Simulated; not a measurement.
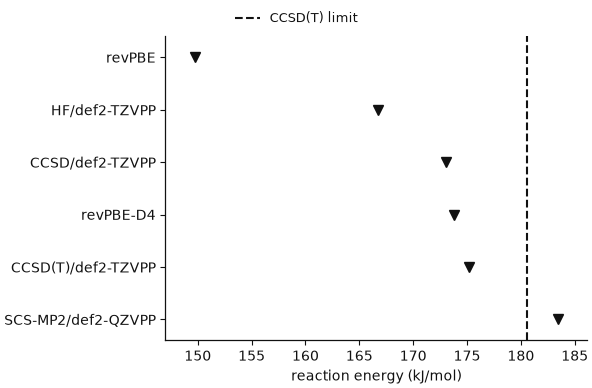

Electronic reaction energy of CH₇NOSi (NC[SiH2]O) → CH₅N (CN) + SiH₂O (O[SiH]) [singlet] (SMILES in brackets) at several levels (functionals in def2-TZVPP unless a basis is named), isolated molecules at PBE0-D4 triple-zeta geometries, minima by their frequencies, no zero-point or thermal terms. The line is frozen-core CCSD(T) at the basis limit (MP2 extrapolated from triple and quadruple zeta, plus CCSD(T) less MP2 in a smaller set). No dispersion term is added to revPBE. The distance of CCSD/def2-TZVPP, CCSD(T)/def2-TZVPP and SCS-MP2/def2-QZVPP to the limit includes basis error. The limit lies 5.4 kJ/mol from CCSD(T)/def2-TZVPP, so the line itself is uncertain by a part of that.

**What range do the values span, the line included?**

From 149.7 kJ/mol (revPBE) to 183.5 kJ/mol (SCS-MP2/def2-QZVPP).

**Give the values.**

```tsv
level	kJ/mol	less CCSD(T) limit
revPBE	149.7	−30.9
HF/def2-TZVPP	166.7	−13.8
CCSD/def2-TZVPP	173.0	−7.5
revPBE-D4	173.8	−6.8
CCSD(T)/def2-TZVPP	175.2	−5.4
SCS-MP2/def2-QZVPP	183.5	2.9
CCSD(T) limit	180.6	0.0
```

Caveats: one conformer of each flexible molecule.
